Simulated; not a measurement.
# Gap series from Ir(100) / 4.0 Å vacuum / Ir(100), part 2 of 2

The current across several gaps between the same faces, first Ir(100) / 4.0 Å vacuum / Ir(100).

unnamed code; plane-wave DFT, PBE, PAW files; density and current solved under bias between two reservoirs (Landauer), atoms on ideal sites; PAW set soft_1.

So far. Step 2 (Gap of 4.0 Å): I/V at 0.4 V is 0.4365 G0 per cell.

### Step 3. The sweep at 5.5 Å, gap 5.5 A, plane to plane

The electrodes are moved to 5.5 Å; the physical settings stay.

The cell differs from the one that the last finished run ended in (c 64.073 → 65.573 Å).

Input file input.yaml:

```yaml
crystal:
  lattice:
    - [2.7148657757, 0.0, 0.0]
    - [0.0, 2.7148657757, 0.0]
    - [0.0, 0.0, 65.5728]
  atoms:
    - { symbol: Ir, position: [0.0, 0.0, 0.1067515799] }
    - { symbol: Ir, position: [0.5, 0.5, 0.1360274382] }
    - { symbol: Ir, position: [0.0, 0.0, 0.1653032965] }
    - { symbol: Ir, position: [0.5, 0.5, 0.1945791548] }
    - { symbol: Ir, position: [0.0, 0.0, 0.2238550131] }
    - { symbol: Ir, position: [0.5, 0.5, 0.2531308713] }
    - { symbol: Ir, position: [0.0, 0.0, 0.2824067296] }
    - { symbol: Ir, position: [0.5, 0.5, 0.3116825879] }
    - { symbol: Ir, position: [0.0, 0.0, 0.3409584462] }
    - { symbol: Ir, position: [0.5, 0.5, 0.3702343045] }
    - { symbol: Ir, position: [0.0, 0.0, 0.3995101628] }
    - { symbol: Ir, position: [0.5, 0.5, 0.428786021] }
    - { symbol: Ir, position: [0.0, 0.0, 0.4580618793] }
    - { symbol: Ir, position: [0.0, 0.0, 0.5419381207] }
    - { symbol: Ir, position: [0.5, 0.5, 0.571213979] }
    - { symbol: Ir, position: [0.0, 0.0, 0.6004898372] }
    - { symbol: Ir, position: [0.5, 0.5, 0.6297656955] }
    - { symbol: Ir, position: [0.0, 0.0, 0.6590415538] }
    - { symbol: Ir, position: [0.5, 0.5, 0.6883174121] }
    - { symbol: Ir, position: [0.0, 0.0, 0.7175932704] }
    - { symbol: Ir, position: [0.5, 0.5, 0.7468691287] }
    - { symbol: Ir, position: [0.0, 0.0, 0.7761449869] }
    - { symbol: Ir, position: [0.5, 0.5, 0.8054208452] }
    - { symbol: Ir, position: [0.0, 0.0, 0.8346967035] }
    - { symbol: Ir, position: [0.5, 0.5, 0.8639725618] }
    - { symbol: Ir, position: [0.0, 0.0, 0.8932484201] }
kpoints:
  mp_grid: { grid: [7, 7, 1] }
hamiltonian:
  xc: pbe
  pseudopotentials: { kind: paw, paw: { folder: soft_1 } }
scf:
  occupations: { method: fermi_dirac, width: 0.1 }
  max_iter: 80
output:
  current_voltage:
    leads: [[5, 7], [18, 20]]
    bias: [0.4, 0.8]
    kmesh: [16, 16]
    de: 0.036
    electrode_ends: [12, 13]
  write_potential: true
  write_density: true
  volumetric_format: npy
```

Run with:

```bash
$ dft run input.yaml --threads 4 --pin off --max-ram 15360MiB --backend cpu --events-out ev --progress --plain --runs-dir out
```

Numbers of over 12 decimals in the logs are rounded to 6 here.

What it wrote:

```text
[...]
Crystal: 26 atoms, lattice volume = 483.304 Å³
Basis set: ecut = 420 eV, 9631 PW (Γ)
Bands: 266, of which v1, the nominal top of the filled ones, is band 221 counted from 1 (220 counted from 0)
Symmetry: 16 space group operations
[...]
k-points: 10 of 49
[...]
SCF iter  11: F=-310353.211309 eV  HF=-310353.211309 eV  |F-HF|=1.97e-8  |Δ(HF+E_count)|=   2.66e-8  Δρ=1.42e-6  dr2=3.14e-8  ethr=2.26e-11  ⟨swp⟩=11.7  Hψ=8202  notcnv=0
SCF 1 converged in 11 iterations: F = -310353.211309 eV  dr2 = 3.14e-8
[...]
bias +0 V, iteration  1: dr2 7.36e-2 eV, mean Fermi level 18.2680 eV
bias +0 V, iteration  2: dr2 3.53e-3 eV, mean Fermi level 18.2719 eV
bias +0 V, iteration  3: dr2 3.20e-4 eV, mean Fermi level 18.2706 eV
bias +0 V, iteration  4: dr2 9.79e-6 eV, mean Fermi level 18.2710 eV
bias +0 V, iteration  5: dr2 1.54e-6 eV, mean Fermi level 18.2712 eV
bias +0 V, iteration  6: dr2 4.96e-8 eV, mean Fermi level 18.2712 eV
bias +0.4 V, iteration  1: dr2 4.18e2 eV, mean Fermi level 18.2708 eV
bias +0.4 V, iteration  2: dr2 5.50e1 eV, mean Fermi level 18.2738 eV
bias +0.4 V, iteration  3: dr2 8.63e-1 eV, mean Fermi level 18.2707 eV
bias +0.4 V, iteration  4: dr2 1.55e-2 eV, mean Fermi level 18.2714 eV
bias +0.4 V, iteration  5: dr2 2.16e-4 eV, mean Fermi level 18.2715 eV
bias +0.4 V, iteration  6: dr2 1.18e-5 eV, mean Fermi level 18.2716 eV
bias +0.4 V, iteration  7: dr2 5.04e-6 eV, mean Fermi level 18.2716 eV
bias +0.4 V, iteration  8: dr2 2.76e-6 eV, mean Fermi level 18.2716 eV
bias +0.4 V, iteration  9: dr2 1.12e-7 eV, mean Fermi level 18.2716 eV
bias +0.4 V, iteration 10: dr2 1.53e-9 eV, mean Fermi level 18.2716 eV
bias +0.8 V, iteration  1: dr2 7.24e-3 eV, mean Fermi level 18.2724 eV
bias +0.8 V, iteration  2: dr2 1.48e-3 eV, mean Fermi level 18.2724 eV
bias +0.8 V, iteration  3: dr2 4.58e-5 eV, mean Fermi level 18.2724 eV
bias +0.8 V, iteration  4: dr2 3.00e-6 eV, mean Fermi level 18.2724 eV
bias +0.8 V, iteration  5: dr2 2.79e-7 eV, mean Fermi level 18.2724 eV
bias +0.8 V, iteration  6: dr2 4.31e-8 eV, mean Fermi level 18.2724 eV
transmission: 198 of 1980 steps passed
transmission: 396 of 1980 steps passed
[...]
transmission: 2025 of 2025 steps passed
[...]
SCF converged after 11 iterations
Free energy (F): -310353.211309 eV
[...]
Internal energy: -310352.482469 eV  (E = F + TS)
E sigma→0 (E₀):  -310352.846889 eV
Entropy (-TS):   -0.728840 eV (-28.032 meV/atom)
Fermi energy:    18.268987 eV
[...]
--- Band table (eV; the first three rows and the last of 10) ---
  k-point 0: bands = [... 217 lower, 17.7229, 17.8419, 17.9171, 17.9171, 17.9173, 17.9173, 17.9413, 17.9627, ... 41 higher]
  k-point 1: bands = [... 217 lower, 17.3171, 17.4283, 17.4283, 17.4356, 17.5123, 17.5123, 17.5262, 17.8434, ... 41 higher]
  k-point 2: bands = [... 217 lower, 17.5972, 17.6953, 17.7075, 17.7739, 17.8002, 17.8003, 17.8088, 17.8483, ... 41 higher]
  k-point 9: bands = [... 217 lower, 19.2676, 19.2757, 19.2757, 19.2838, 19.2838, 19.3022, 19.3022, 19.3357, ... 41 higher]
--- Current–voltage curve ---
[...]
electrodes : end at 30.04 and 35.54 Å
  density    : 296 bands, filled at a thermal energy of 1.000e-1 eV; current at 300 K
[...]
At 0 V the conductance is 2.9462e-6 S, 3.9973e13 S/m².
```

Wall time 13 min (4 threads of Arm Neoverse V2, shared host); peak memory 4.1 GiB.

Numbers from this step:

```
free energy                               : -310353.2113 eV
energy at zero smearing                   : -310352.8469 eV
Fermi energy                              : 18.27 eV
conductance at 0 V                        : 4.00e13 S/m²
conductance at 0 V per cell               : 0.03802 G₀
current at 0.4 V                          : 1.10e-6 A
voltage drop at 0.4 V                     : 0.3933 V
current at 0.8 V                          : 2.13e-6 A
voltage drop at 0.8 V                     : 0.7850 V
I/V at the lowest positive bias, per cell : 0.03564 G₀
```

Cell area 7.370 Å². The current through one cell, I by bias:

| bias (V) | current through one cell, I (μA) |
| --- | --- |
| 0.000 | 0 |
| 0.400 | 1.10 |
| 0.800 | 2.13 |

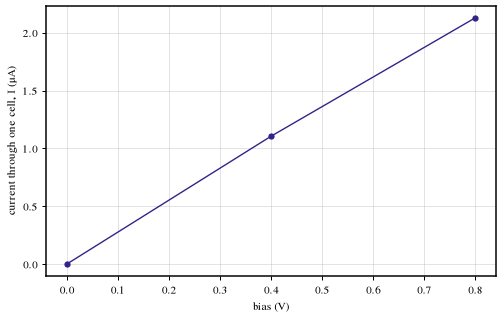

Current through one cell, I, plotted against bias.

Curves for up to five of the biases; the window between the two Fermi levels is ±V/2. The transmission per spin, zone mean by energy, zero at the mean Fermi level; read off at these points:

```
energy (eV)     0 V   0.4 V   0.8 V
      -0.60       -       -  0.0417
      -0.54       -       -  0.0547
      -0.50       -       -  0.0510
      -0.40       -  0.0450  0.0351
      -0.32       -  0.0550  0.0402
      -0.30       -  0.0487  0.0418
      -0.20  0.0631  0.0339  0.0341
      -0.10  0.0638  0.0293  0.0363
      -0.07  0.0651  0.0310  0.0346
       0.00  0.0330  0.0368  0.0380
       0.10  0.0337  0.0403  0.0268
       0.20  0.0339  0.0306  0.0382
       0.25  0.0346  0.0292  0.0462
       0.30       -  0.0280  0.0292
       0.40       -  0.0292  0.0212
       0.50       -       -  0.0243
       0.60       -       -  0.0235
```

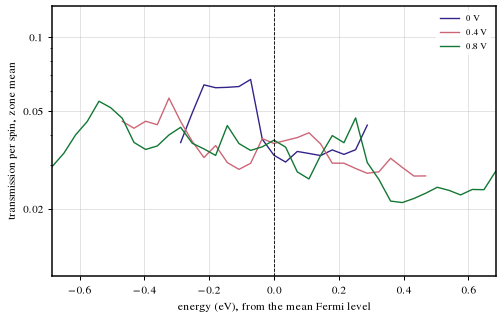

Transmission per spin, zone mean against energy.

The open channels of the leads at 0 V, zone mean by energy, zero at the Fermi level:

```csv
energy (eV),channels left,channels right
-0.288,1.75,1.75
-0.252,1.84,1.84
-0.216,1.86,1.86
-0.180,1.92,1.92
-0.144,1.98,1.98
-0.108,2.02,2.02
-0.072,2.14,2.14
-0.036,2.09,2.09
0.000,2.09,2.09
0.036,2.14,2.14
0.072,2.12,2.12
0.108,2.06,2.06
0.144,2.03,2.03
0.180,2,2
0.216,2.11,2.11
0.252,2.12,2.12
0.288,2.09,2.09
```

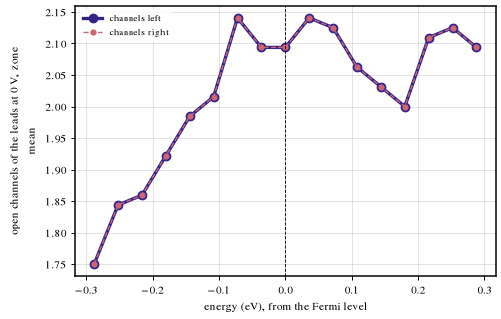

Open channels of the leads at 0 V, zone mean, plotted against energy.

Table of Hartree potential energy less that at 0 V, planar mean by z:

```
z (Å)  0.4 V (eV)  0.8 V (eV)
    0     -5.8e-4      9.8e-4
    5       0.181       0.364
   10       0.200       0.401
   15       0.199       0.399
   20       0.197       0.394
   25       0.196       0.391
   30       0.195       0.387
   35      -0.198      -0.396
   40      -0.196      -0.393
   45      -0.195      -0.390
   50      -0.198      -0.395
   55      -0.199      -0.398
   60      -0.195      -0.390
   65     -0.0220     -0.0417
```

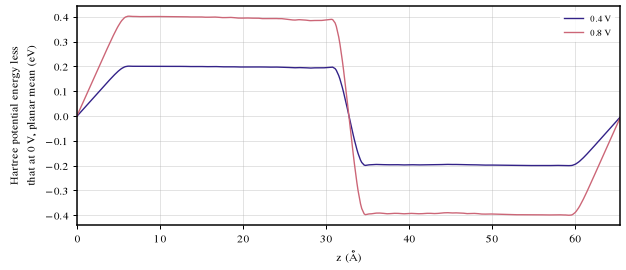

Hartree potential energy less that at 0 V, planar mean, plotted against z.

I/V at 0.4 V is 0.03564 G0 per cell, against 0.4365 at 4 Å.

By hand for the two widest gaps: β = ln(0.436/0.0356) / (5.5 − 4) Å = 1.67 Å⁻¹, and ħ²β²/8m = 0.9525 eV Å² × β² = 2.66 eV.

### Step 4. Differences of the sweep at 4.0 Å

This step: plane-wave DFT, PBE, PAW files; density and current solved under bias between two reservoirs (Landauer), differences of the sweep; PAW set soft_1.

dI/dV by differences against bias:

```csv
bias (V),dI/dV by differences (G0 a cell)
0.200,0.436
0.600,0.331
```

### Step 5. Differences of the sweep at 5.5 Å

dI/dV by differences against bias:

```csv
bias (V),dI/dV by differences (G0 a cell)
0.200,0.0356
0.600,0.0330
```

### Step 6. Fit against the gap

This step: plane-wave DFT, PBE, PAW files; density and current solved under bias between two reservoirs (Landauer), atoms on ideal sites; fit of ln against the gap; PAW set soft_1.

Table of conductance at 0 V by gap:

| gap (Å) | conductance at 0 V (S/m²) |
| --- | --- |
| 4.000 | 5.6e14 |
| 5.500 | 4.0e13 |

The current at 0.8 V by gap:

```csv
gap (Å),current at 0.8 V (μA)
4.000,23.8
5.500,2.13
```

### Step 7. Outcome

```
I/V at 0.4 V, gap 4 Å                         : 0.4365 G0 per cell
I/V at 0.4 V, gap 5.5 Å                       : 0.03564 G0 per cell
decay constant β between the two widest gaps  : 1.67 Å⁻¹
apparent barrier ħ²β²/8m from the widest gaps : 2.66 eV
```

In words: Between the two widest gaps the current (at 0.4 V) falls by a factor of 5.3 per ångström (β = 1.7 Å⁻¹), an apparent barrier of 2.7 eV. The gaps are counted from plane to plane of nuclei. An apparent barrier under the work function is expected while the two surface potentials overlap. At 0.8 V the share of the bias that falls between the cuts in the two leads rises from 77 % at 4 Å to 98.1 % at 5.5 Å. On every other k-point the current at 5.5 Å differs by up to 19 % (at 0.4 V), so the mesh isn't converged. Spin-orbit coupling is left out, which matters for Ir.

[Logs are printed without paths, hosts, clocks, repeated set-up lines and the standing remarks that a program may print on its own settings, such as how far it seeks lower states.]

[Hosts, paths, dates, database ids (printed as entryN), source tags and the programs' standing remarks are cut or masked in the printed files.]
